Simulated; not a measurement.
# Nudged elastic band of C3H8N2Si

- system: C3H8N2Si, SMILES CN(C)C1=N[SiH2]1
- method: RHF/def2-SVP

One setting was made poor on purpose. It belongs to a series of runs on one base structure; here: band between the two ends. Figures and captions count atoms from 1; the log counts them from 0 in places.

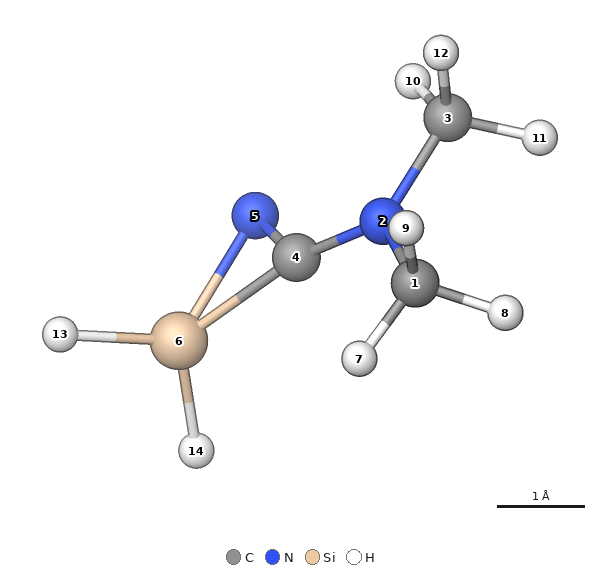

**Figure 1.** The starting structure (ball-and-stick view, seen at a tilt; atoms are numbered from 1 in the order of the input). Bond lengths as drawn: C–H 1.09 Å, C–N 1.28 to 1.45 Å, C–Si 1.78 Å, H–Si 1.47 Å and N–Si 1.74 Å.

## Input
```yaml
crystal:
  periodic: [false, false, false]
  atoms:
    - { symbol: C, position_ang: [-0.9385, -0.899469, 1.052785] }
    - { symbol: "N", position_ang: [0.159978, -0.397132, 0.269657] }
    - { symbol: C, position_ang: [1.434715, -1.070763, 0.375652] }
    - { symbol: C, position_ang: [0.022847, 0.659325, -0.541755] }
    - { symbol: "N", position_ang: [0.861048, 1.248691, -1.310366] }
    - { symbol: Si, position_ang: [-0.686436, 2.039754, -1.41886] }
    - { symbol: H, position_ang: [-1.824969, -0.297895, 0.868532] }
    - { symbol: H, position_ang: [-1.165651, -1.937548, 0.793827] }
    - { symbol: H, position_ang: [-0.711197, -0.861081, 2.121955] }
    - { symbol: H, position_ang: [2.153292, -0.570983, -0.266633] }
    - { symbol: H, position_ang: [1.34969, -2.116225, 0.066465] }
    - { symbol: H, position_ang: [1.802295, -1.047329, 1.405159] }
    - { symbol: H, position_ang: [-0.92213, 3.348711, -0.785568] }
    - { symbol: H, position_ang: [-1.547983, 1.872944, -2.602049] }
basis:
  gaussian: { orbitals: def2-SVP }
hamiltonian:
  xc: hf
neb:
  order_check: false
  images: 5
  f_tol: 0.2
  max_iterations: 60
  initial_path: idpp
  final_atoms:
    - { symbol: C, position_ang: [-0.93780692, -0.89865992, 1.05405927] }
    - { symbol: "N", position_ang: [0.15487333, -0.4080917, 0.25572414] }
    - { symbol: C, position_ang: [1.40257978, -1.13757912, 0.28950719] }
    - { symbol: C, position_ang: [0.03178176, 0.67801694, -0.51789064] }
    - { symbol: "N", position_ang: [0.86590601, 1.25874375, -1.29732742] }
    - { symbol: Si, position_ang: [-0.65121635, 2.11307586, -1.32503411] }
    - { symbol: H, position_ang: [-1.22361756, -1.9112165, 0.75448898] }
    - { symbol: H, position_ang: [-0.67063123, -0.92404677, 2.11420938] }
    - { symbol: H, position_ang: [-1.80062828, -0.24844831, 0.93309355] }
    - { symbol: H, position_ang: [2.12197632, -0.63761309, -0.35164042] }
    - { symbol: H, position_ang: [1.26483741, -2.16304413, -0.06441901] }
    - { symbol: H, position_ang: [1.80102255, -1.17747337, 1.30674614] }
    - { symbol: H, position_ang: [-0.81117261, 3.40885832, -0.64294545] }
    - { symbol: H, position_ang: [-1.56090521, 2.01847804, -2.47977061] }
```

Launched with:
```bash
dft run input.yaml --threads 2 --pin off --max-ram 3072MiB --backend cpu --events-out ev --progress --plain --runs-dir out
```

## What the program printed
```
Engine: dft, aarch64-unknown-linux-gnu
Functional definition: HF
  exchange = exact_x
  correlation = 0
1437 factors; integrals over basis functions are off by at most 3.2e-4 eV
mean field evaluation 1: about -14030.5847 eV, gradient 3.8e1 eV
mean field evaluation 2: about -14030.7805 eV, gradient 3.8e1 eV
mean field evaluation 4: about -14034.7935 eV, gradient 5.5e0 eV
mean field evaluation 8: about -14034.8952 eV, gradient 3.9e-1 eV
mean field -14034.89694021 eV, -515.7729493577 hartree, gradient 1.5e-5 eV, S^2 0.000000; 0 other end points of the search recorded, 0 dependent functions left out
the calculation of the forces begins
reference -14034.89694021 eV, -515.7729493577 hartree; 27, 27 occupied and 101, 101 virtual orbitals, 1437 factors
1437 factors; integrals over basis functions are off by at most 5.9e-4 eV
mean field evaluation 16: about -14033.5380 eV, gradient 2.4e1 eV
mean field -14034.89691648 eV, -515.7729484858 hartree, gradient 1.5e-5 eV, S^2 0.000000; 0 other end points of the search recorded, 0 dependent functions left out
[... from here on the field's lines of each further geometry are left out, up to the last ...]
NEB iter   1: max|band force component| = 9.856e-1 eV/Å  barrier→ = 0.1637 eV  barrier← = 0.1637 eV  Δτ_max = 0.1179 Å  (265 SCF iters)
NEB iter   2: max|band force component| = 2.528e-1 eV/Å  barrier→ = 0.0681 eV  barrier← = 0.0681 eV  CI = image 3  Δτ_max = 0.0159 Å  (187 SCF iters)
the calculation of the forces begins
reference -14034.88363571 eV, -515.7724604267 hartree; 27, 27 occupied and 101, 101 virtual orbitals, 1437 factors
1437 factors; integrals over basis functions are off by at most 4.5e-4 eV
mean field evaluation 224: about -14030.7259 eV, gradient 3.8e1 eV
mean field -14034.83094328 eV, -515.7705240155 hartree, gradient 2.3e-5 eV, S^2 0.000000; 1 other end points of the search recorded, 0 dependent functions left out
the calculation of the forces begins
reference -14034.83094328 eV, -515.7705240155 hartree; 27, 27 occupied and 101, 101 virtual orbitals, 1437 factors
NEB iter   3: max|band force component| = 9.623e-2 eV/Å  barrier→ = 0.0660 eV  barrier← = 0.0660 eV  CI = image 3  Δτ_max = 0.0000 Å  (372 SCF iters)
```

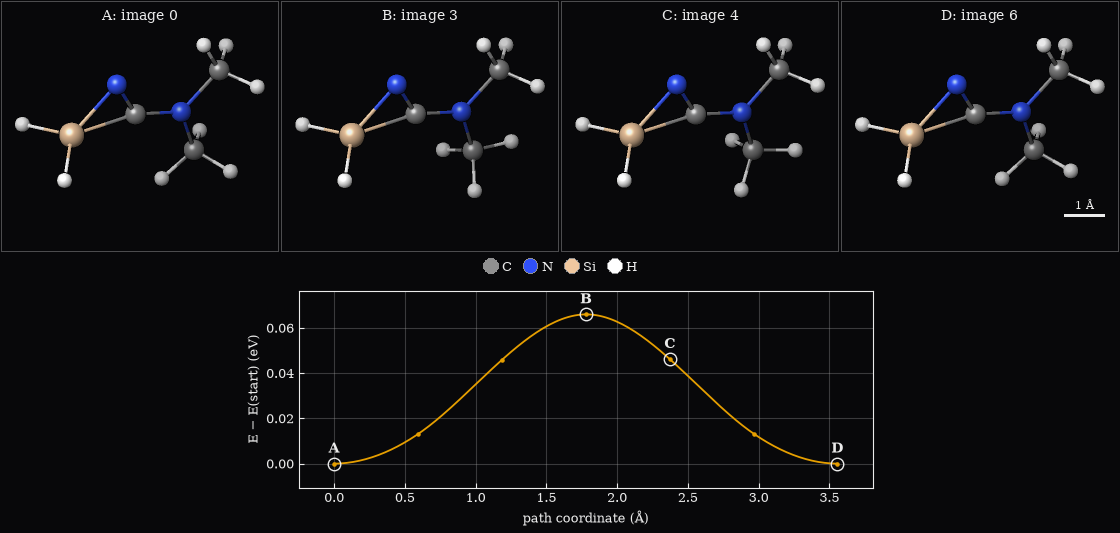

**Figure 2.** Images of the last band (counted from 0; ball-and-stick, seen at a tilt) above the energy along the path; the line is a cubic interpolation that uses the forces. The highest image is number 3, 0.066 eV above the start and 0.066 eV above the end (the climbing image); start and end have the same energy. The path is 3.56 Å long. The band converged in 3 iterations.

```
Total energy: -14034.83094328 eV, -515.7705240155 hartree
Atom 0 at    -0.987323    -0.930484     0.967233 Å, force    -0.077808    -0.034535     0.054698 eV/Å
Atom 1 at     0.134306    -0.460827     0.190291 Å, force     0.079592     0.029459    -0.058147 eV/Å
Atom 2 at     1.320876    -1.281525     0.070135 Å, force     0.007422    -0.012068     0.003886 eV/Å
Atom 3 at     0.078288     0.726343    -0.426268 Å, force    -0.062103     0.042713     0.008923 eV/Å
Atom 4 at     0.924773     1.345162    -1.160677 Å, force     0.042677     0.001042    -0.020365 eV/Å
Atom 5 at    -0.518943     2.307044    -0.999393 Å, force     0.001809    -0.043194     0.021871 eV/Å
Atom 6 at    -1.889852    -1.031345     0.360486 Å, force     0.009606     0.002918    -0.004506 eV/Å
Atom 7 at    -0.749467    -1.911180     1.374922 Å, force    -0.003528     0.003127     0.000215 eV/Å
Atom 8 at    -1.210244    -0.265884     1.804833 Å, force     0.008830     0.002425    -0.006028 eV/Å
Atom 9 at     2.047418    -0.754743    -0.540605 Å, force     0.001113    -0.002208     0.000022 eV/Å
Atom 10 at     1.092040    -2.239231    -0.404525 Å, force    -0.001881     0.004257     0.002731 eV/Å
Atom 11 at     1.763081    -1.479389     1.049815 Å, force    -0.003352     0.002317    -0.002547 eV/Å
Atom 12 at    -0.544084     3.506307    -0.144596 Å, force    -0.001656     0.001291    -0.000692 eV/Å
Atom 13 at    -1.473871     2.440751    -2.112850 Å, force    -0.000721     0.002455    -0.000061 eV/Å
Dipole moment:    -0.413583    -0.261677     0.334975 e Å
this run last wrote the band of iteration 3 to [file]
```

## The last band as extended XYZ (Å, eV, eV/Å)
```
14
Properties=species:S:1:pos:R:3:forces:R:3 image=0 energy=-14034.89694
C    -0.9385   -0.8995    1.0528    0.0058   0.0009  -0.0022
N     0.1600   -0.3971    0.2697   -0.0027  -0.0003   0.0027
C     1.4347   -1.0708    0.3757    0.0012  -0.0019  -0.0011
C     0.0228    0.6593   -0.5418   -0.0030   0.0041  -0.0065
N     0.8610    1.2487   -1.3104    0.0025  -0.0019   0.0050
Si   -0.6864    2.0398   -1.4189    0.0029  -0.0025  -0.0008
H    -1.8250   -0.2979    0.8685   -0.0017   0.0010   0.0000
H    -1.1657   -1.9375    0.7938   -0.0009  -0.0010   0.0000
H    -0.7112   -0.8611    2.1220    0.0003  -0.0004   0.0005
H     2.1533   -0.5710   -0.2666   -0.0019  -0.0018   0.0019
H     1.3497   -2.1162    0.0665    0.0004   0.0048   0.0019
H     1.8023   -1.0473    1.4052   -0.0013   0.0005  -0.0039
H    -0.9221    3.3487   -0.7856   -0.0002  -0.0009   0.0007
H    -1.5480    1.8729   -2.6020   -0.0014  -0.0006   0.0019
14
Properties=species:S:1:pos:R:3:forces:R:3 image=1 energy=-14034.88380
C    -0.9511   -0.9093    1.0290   -0.0269  -0.0139   0.0231
N     0.1400   -0.4402    0.2155    0.0261  -0.0164  -0.0735
C     1.3989   -1.1491    0.2772    0.0059   0.0013   0.0069
C     0.0338    0.6734   -0.5206   -0.0357   0.0396   0.0340
N     0.8804    1.2805   -1.2650    0.0199   0.0066  -0.0130
Si   -0.6351    2.1393   -1.2846    0.0049  -0.0332  -0.0021
H    -1.8909   -0.5058    0.6588    0.0042   0.0181   0.0137
H    -1.0066   -1.9984    0.9847   -0.0253  -0.0011  -0.0137
H    -0.8402   -0.6200    2.0791    0.0240  -0.0144   0.0080
H     2.1231   -0.6352   -0.3474    0.0017  -0.0039   0.0022
H     1.2837   -2.1745   -0.0842    0.0065   0.0034   0.0107
H     1.7792   -1.1874    1.3015   -0.0021   0.0107   0.0087
H    -0.7983    3.4126   -0.5620   -0.0034  -0.0039   0.0015
H    -1.5299    2.0852   -2.4531    0.0001   0.0070  -0.0066
14
Properties=species:S:1:pos:R:3:forces:R:3 image=2 energy=-14034.85097
C    -0.9693   -0.9173    1.0001   -0.0568  -0.0226   0.0449
N     0.1315   -0.4602    0.1890    0.0429  -0.0123  -0.0985
C     1.3631   -1.2199    0.1744    0.0103  -0.0026   0.0123
C     0.0524    0.6962   -0.4813   -0.0538   0.0554   0.0295
N     0.9012    1.3133   -1.2145    0.0359   0.0031  -0.0176
Si   -0.5802    2.2275   -1.1428    0.0006  -0.0462   0.0064
H    -1.9186   -0.7589    0.4894    0.0065   0.0294   0.0081
H    -0.8611   -1.9859    1.1806   -0.0210  -0.0103  -0.0198
H    -1.0135   -0.4153    1.9714    0.0321  -0.0105   0.0146
H     2.0885   -0.6968   -0.4410    0.0028  -0.0039   0.0029
H     1.2000   -2.2167   -0.2436    0.0070   0.0041   0.0137
H     1.7718   -1.3321    1.1819   -0.0018   0.0128   0.0079
H    -0.6730    3.4639   -0.3473   -0.0047  -0.0048   0.0013
H    -1.5058    2.2732   -2.2874   -0.0001   0.0084  -0.0056
14
Properties=species:S:1:pos:R:3:forces:R:3 image=3 energy=-14034.83094
C    -0.9873   -0.9305    0.9672   -0.0778  -0.0345   0.0547
N     0.1343   -0.4608    0.1903    0.0796   0.0295  -0.0581
C     1.3209   -1.2815    0.0701    0.0074  -0.0121   0.0039
C     0.0783    0.7263   -0.4263   -0.0621   0.0427   0.0089
N     0.9248    1.3452   -1.1607    0.0427   0.0010  -0.0204
Si   -0.5189    2.3070   -0.9994    0.0018  -0.0432   0.0219
H    -1.8899   -1.0313    0.3605    0.0096   0.0029  -0.0045
H    -0.7495   -1.9112    1.3749   -0.0035   0.0031   0.0002
H    -1.2102   -0.2659    1.8048    0.0088   0.0024  -0.0060
H     2.0474   -0.7547   -0.5406    0.0011  -0.0022   0.0000
H     1.0920   -2.2392   -0.4045   -0.0019   0.0043   0.0027
H     1.7631   -1.4794    1.0498   -0.0034   0.0023  -0.0025
H    -0.5441    3.5063   -0.1446   -0.0017   0.0013  -0.0007
H    -1.4739    2.4408   -2.1128   -0.0007   0.0025  -0.0001
14
Properties=species:S:1:pos:R:3:forces:R:3 image=4 energy=-14034.85072
C    -0.9992   -0.9518    0.9359   -0.0623  -0.0285   0.0381
N     0.1337   -0.4592    0.1925    0.0939   0.0461   0.0097
C     1.2658   -1.3317   -0.0340    0.0009  -0.0146  -0.0086
C     0.1042    0.7553   -0.3707   -0.0718   0.0350  -0.0131
N     0.9515    1.3720   -1.1059    0.0353   0.0012  -0.0183
Si   -0.4473    2.3805   -0.8579    0.0105  -0.0334   0.0302
H    -1.8058   -1.3074    0.2876    0.0168  -0.0272  -0.0166
H    -0.6813   -1.7848    1.5614    0.0019   0.0150   0.0261
H    -1.4009   -0.1775    1.5889   -0.0097   0.0111  -0.0285
H     1.9968   -0.8046   -0.6392    0.0010  -0.0056  -0.0008
H     0.9671   -2.2435   -0.5581   -0.0102   0.0026  -0.0089
H     1.7313   -1.6161    0.9131   -0.0045  -0.0081  -0.0115
H    -0.4028    3.5381    0.0515    0.0003   0.0083  -0.0036
H    -1.4261    2.6017   -1.9364   -0.0021  -0.0017   0.0056
14
Properties=species:S:1:pos:R:3:forces:R:3 image=5 energy=-14034.88364
C    -1.0066   -0.9740    0.9093   -0.0308  -0.0170   0.0208
N     0.1176   -0.4687    0.1656    0.0687   0.0319   0.0170
C     1.2039   -1.3731   -0.1399   -0.0003  -0.0067  -0.0068
C     0.1232    0.7756   -0.3298   -0.0573   0.0154  -0.0161
N     0.9785    1.3951   -1.0536    0.0199   0.0055  -0.0123
Si   -0.3692    2.4456   -0.7149    0.0145  -0.0205   0.0214
H    -1.6832   -1.5691    0.2872    0.0169  -0.0226  -0.0073
H    -0.6567   -1.6079    1.7259   -0.0080   0.0174   0.0205
H    -1.5706   -0.1485    1.3380   -0.0110   0.0008  -0.0211
H     1.9435   -0.8460   -0.7347    0.0007  -0.0049   0.0002
H     0.8496   -2.2401   -0.7042   -0.0105   0.0010  -0.0079
H     1.6769   -1.7315    0.7780   -0.0029  -0.0067  -0.0098
H    -0.2545    3.5488    0.2540    0.0015   0.0084  -0.0027
H    -1.3654    2.7647   -1.7522   -0.0016  -0.0020   0.0042
14
Properties=species:S:1:pos:R:3:forces:R:3 image=6 energy=-14034.89692
C    -0.9668   -0.9459    0.9842   -0.0023   0.0012  -0.0028
N     0.1255   -0.4531    0.1867    0.0034  -0.0037   0.0004
C     1.2905   -1.2955    0.0348   -0.0007   0.0014  -0.0010
C     0.0737    0.7389   -0.4215   -0.0045   0.0004   0.0014
N     0.9197    1.3425   -1.1702    0.0033   0.0001  -0.0018
Si   -0.4996    2.3327   -0.9767    0.0003  -0.0001   0.0014
H    -1.3724   -1.8736    0.5700    0.0003   0.0011   0.0008
H    -0.6459   -1.1473    2.0101    0.0010   0.0005   0.0012
H    -1.7626   -0.2058    1.0127    0.0002  -0.0013   0.0001
H     2.0217   -0.7802   -0.5803   -0.0011  -0.0018   0.0001
H     1.0276   -2.2423   -0.4451    0.0006   0.0015   0.0008
H     1.7379   -1.5176    1.0073   -0.0001   0.0007  -0.0005
H    -0.4862    3.5275   -0.1152   -0.0006   0.0001   0.0003
H    -1.4762    2.4906   -2.0681    0.0003   0.0000  -0.0005
```

## Summary

| quantity | value |
| --- | --- |
| outcome | converged |
| highest image above the start | 0.066 eV |
| highest image above the end | 0.066 eV |
| hardware | 2 threads of Arm Neoverse V1, 24 GiB of memory available, shared host |
| wall time | 50 s (CPU time 97 s) |
| peak memory | 0.3 GiB |

## Remarks

A deliberately poor setting: loose force. Whether the highest image is a saddle point, and of what order, was not checked.
